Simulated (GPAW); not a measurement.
## Ti chain with two Mg atoms in line: current against bias, fitted and tested on a withheld row

System: Ti chain with two Mg atoms in line, 14 Ti and 2 Mg in the cell. Cell as run: a = 9.000, b = 9.000, c = 38.159 Å, angles 90.0, 90.0, 90.0°, 16 atoms. From the study “The basis that the transmission of a Ti chain with two Mg atoms in line needs”.

Method: GPAW LCAO, PAW setups; Landauer transmission from Green's functions with principal layers (ASE), zero bias; GPAW LCAO, PAW setups; Landauer transmission from Green's functions with principal layers (ASE), zero bias (GPAW 26.7.0). Settings shared by all rows: DZP basis, PBE, grid spacing 0.2 Å, smearing width 0.1 eV, energies (-3, 3, 0.075) eV, broadening 0.0001 eV, 1×1×2 SCF mesh, 10 k-points along the leads, period 11.5 Å, temperature 500 K. The geometry was built from estimated bond lengths and not relaxed, so the numbers describe this model structure. The run had no spin polarisation, so a magnetic state, which chains and small molecules with open shells often have, wasn't tested. The currents use the zero-bias T(E) throughout, which holds only while the bias is small against the distance to the nearest feature.

Current through one cell, from the zero-bias transmission. not self-consistent under bias; the bias window is split evenly.

Computed values, one withheld:

```
bias (V)  current (μA)
     0.1           7.5
     0.2          14.9
     0.5             ?
       1          83.6
     1.5         134.2
       2         166.3
```

Q: Choose a law, fit it, and give the withheld current (bias = 0.5 V).

**Law.** With a transmission fixed at zero bias and a window split evenly, the current is odd in the bias: the first term is the conductance and the next ones follow the change of the transmission across the window. In symbols, I = c1 V + c3 V³ + c5 V⁵, with current in μA.

**Fit.** Least squares on 5 rows gives c1 = 73.065, c3 = 13.376 and c5 = -2.7132.

```
bias (V)  computed     fit  computed − fit
     0.1       7.5    7.32            0.18
     0.2      14.9   14.72            0.18
       1      83.6   83.73           -0.13
     1.5     134.2  134.14            0.06
       2     166.3  166.32           -0.02
```

In this fit the linear term is a conductance of 0.943 G₀ (G₀ = 77.48 μS).

**Prediction.** At bias = 0.5 V the law predicts 38.12 μA. The computed value is 37.7 μA, 0.42 below the prediction (1.1 % of it). The row lies between fitted rows, so this is an interpolation. The miss is 3.2 times the rms residual of the fit, 0.13.

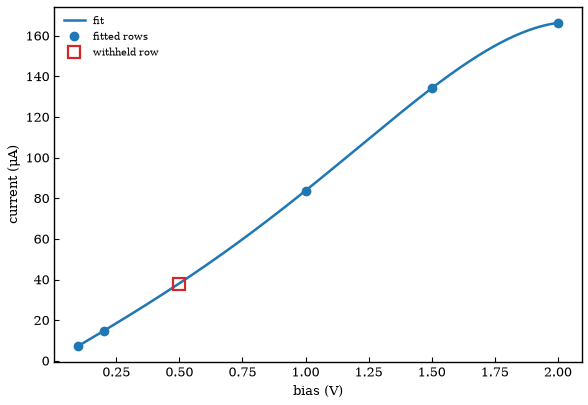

The rows, the fitted law and the withheld row.

Cost of the run (GPAW, transmission, PBE, LCAO, MgTi7, 16 atoms, k-mesh 1×1×2, basis dzp, transverse mesh 1×1): 3 min of wall time on 1 thread of Arm Neoverse V2, shared host.

[Logs are printed without paths, hosts, clocks, repeated set-up lines and the standing remarks that a program may print on its own settings, such as how far it seeks lower states.]

[Hosts, paths, dates, database ids (printed as entryN), source tags and the programs' standing remarks are cut or masked in the printed files.]
